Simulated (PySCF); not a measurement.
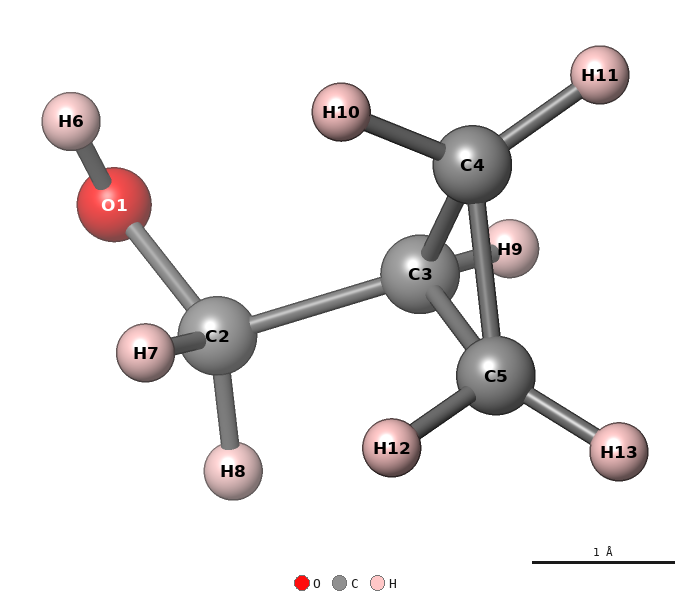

Orthographic view. Depth is shown by fading: the farther an atom, the more it takes the colour of the background. Geometry: a frame of a GFN2-xTB molecular-dynamics simulation, not a minimum.

Give the geometry as a Z-matrix, atoms in numerical order, with these reference atoms: 2 to 1; 3 to 2, 1; 4 to 3, 2, 1; 5 to 3, 4, 2; 6 to 1, 2, 3; 7 to 2, 1, 6; 8 to 2, 7, 6; 9 to 3, 4, 5; 10 to 4, 3, 9; 11 to 4, 10, 3; 12 to 5, 3, 9; 13 to 5, 12, 3.

```
O  
C    1   1.389
C    2   1.563   1   116.6
C    3   1.465   2   127.8   1    84.7
C    3   1.472   4    61.3   2  -101.1
H    1   0.978   2   100.1   3   -78.6
H    2   1.027   1   105.9   6    36.0
H    2   1.070   7   108.9   6  -142.2
H    3   1.046   4   112.8   5  -111.5
H    4   1.131   3   110.4   9   140.6
H    4   1.115  10   122.9   3   136.8
H    5   1.073   3   114.8   9  -155.4
H    5   1.039  12   103.3   3  -153.9
```

Cost: the PBE0/pcSseg-1 NMR shielding run behind this (13 atoms in its input) took 24 s of wall time on one thread (processor not recorded).
